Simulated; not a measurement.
# Layer-resolved density of states of F/Re(0001)

The density of states of F/Re(0001), projected onto the atoms of each layer (PBE, 6 × 6 k-points in the plane). Symbols along the top name the layers, the dashed line is the Fermi level. The brightest or darkest 1 % of values share one colour.

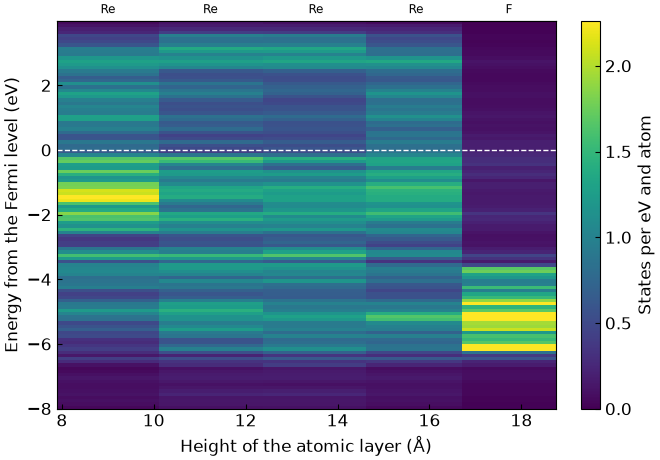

The filled F states in this window gather around −5.1 eV: 50 % of them lie within 0.75 eV of it. Within 1 eV of the Fermi level the Re layer at 9.0 Å has the most states, 1.08 per eV and atom, and the F layer at 17.7 Å the fewest, 0.19. There is one F atom to 13.2 Å² of surface. F sits on the upper face alone, in fcc hollows; whether it would rather sit elsewhere isn't told here. The lower face is bare. Spin–orbit coupling is left out.

Unless a measurement is named, the values are calculated.

The run (relaxation of atoms and DOS, PBE, Re8F, 18 atoms, k-mesh 6×6×1, cutoff 420 eV) took 13 min on 4 threads of Arm Neoverse V2, shared host.
